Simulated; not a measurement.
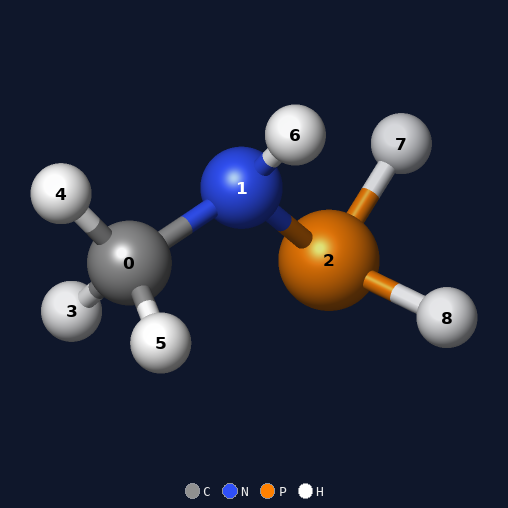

The structure as it stands in the input. Atoms are numbered from 0, in the order of the input.

Input:

```yaml
crystal:
  periodic: [false, false, false]
  atoms:
    - {symbol: C, position_ang: [-0.327023, 0.845904, -0.843926]}
    - {symbol: N, position_ang: [0.456945, -0.175576, -0.180590]}
    - {symbol: P, position_ang: [-0.346764, -1.255855, 0.855186]}
    - {symbol: H, position_ang: [-1.266846, 0.407089, -1.186078]}
    - {symbol: H, position_ang: [0.207356, 1.215246, -1.723149]}
    - {symbol: H, position_ang: [-0.572822, 1.706284, -0.206428]}
    - {symbol: H, position_ang: [1.369320, 0.147308, 0.103254]}
    - {symbol: H, position_ang: [0.689152, -2.215934, 0.997952]}
    - {symbol: H, position_ang: [-0.120919, -0.720666, 2.166679]}
basis:
  gaussian: {orbitals: def2-SVP}
hamiltonian: {xc: {name: revPBE}}
md: {timestep: 1 fs, n_steps: 50, ensemble: nve, temperature: 1000, initial_velocities: maxwell_boltzmann, seed: 245}
```

Command:

```sh
dft run in.yaml --threads 2 --pin off --events-out ev --progress --plain --max-ram 4352MiB
```

What the program printed (its end):

```
mean field -11905.27714470 eV, -437.5108653809 hartree, gradient 2.2e-5 eV, S^2 0.000000; 1 other end points of the search recorded, 0 dependent functions left out
the calculation of the forces begins
reference -11905.27718141 eV, -437.5108667301 hartree; 17, 17 occupied and 59, 59 virtual orbitals, 885 factors
md step    50: t =    50.00 fs  T =   596.1 K  F+E_penalty+E_count = -11905.27714470 eV  E_kin = 0.539401 eV  conserved = -11904.73774355 eV  (27 SCF iters)
Total energy: -11905.27718141 eV, -437.5108667301 hartree
Atom 0 at    -0.332325     0.793505    -0.911580 Å, force    -0.079668     1.356693    -1.311190 eV/Å
Atom 1 at     0.477633    -0.136218    -0.181420 Å, force     1.442424    -0.004039     0.934082 eV/Å
Atom 2 at    -0.358627    -1.217638     0.915519 Å, force     0.397159    -1.583728     0.337157 eV/Å
Atom 3 at    -0.776331     0.290581    -1.805787 Å, force    -0.322477     0.070784     0.294535 eV/Å
Atom 4 at     0.340539     1.594158    -1.408852 Å, force    -0.713416    -0.750737     0.800561 eV/Å
Atom 5 at    -1.139726     1.308758    -0.300599 Å, force     0.274399    -0.126430    -0.484965 eV/Å
Atom 6 at     1.208772     0.384305     0.348642 Å, force    -0.305802    -0.500069    -0.368856 eV/Å
Atom 7 at     0.058941    -2.611598     0.478883 Å, force    -0.556614     0.826968    -0.433284 eV/Å
Atom 8 at     0.753283    -1.523749     1.803722 Å, force    -0.136005     0.710559     0.231961 eV/Å
Dipole moment:     0.158832     0.239126     0.030533 e Å
```

The calculation finished and met its thresholds.

The run behind this (9 atoms in its input) took 30 s (wall time) on 2 threads of Intel Xeon Platinum 8488C. The host was shared, so the time is rough. The program was a development build.
